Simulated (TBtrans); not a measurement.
# 21 atomic layers of Ge(001), Ge-terminated, between Au(100) leads: one junction, two ways to compute it

The conductance of 21 atomic layers of Ge(001), Ge-terminated, between Au(100) leads, counted for one cell of the surface net, at zero bias, for electrons of each energy, on one geometry (PBE, SIESTA), by DZP basis; SZP basis. SZ, SZP and DZP are atomic-orbital bases of growing size. To fit on one net, parts of the stack are strained in the plane by up to 2.4 %. Spin–orbit coupling is left out. Both spins are treated alike.

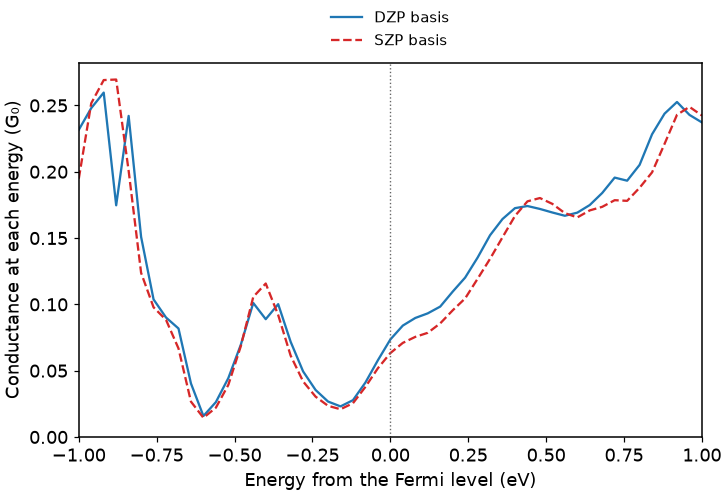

| run | conductance at the Fermi level (G₀ = 2e²/h) |
| --- | --- |
| DZP basis | 0.0734 |
| SZP basis | 0.0632 |

At the Fermi level the conductances lie within 17 % of each other. Over the whole window the curves differ from the first one by 0.02 (root mean square). The largest difference from the first one anywhere in the window is 0.095 G₀. Peaks and dips narrower than the step between energies can be missed or misdrawn. PBE makes the gap of a semiconductor too small, which as a rule lets too much through.

Wall times in the study that this comes from, which may hold more runs than are used here (TBtrans, transmission, PBE, Ge21Au26, 47 atoms, k-mesh 6×6×2, transverse mesh 8×8), all on 4 MPI ranks of Arm Neoverse V1, shared host:

| basis | wall time |
| --- | --- |
| DZP | 3.4 min |
| SZP | 69 s |

Each time is that of one step. Some steps read the files of earlier runs, which need not all be listed here.
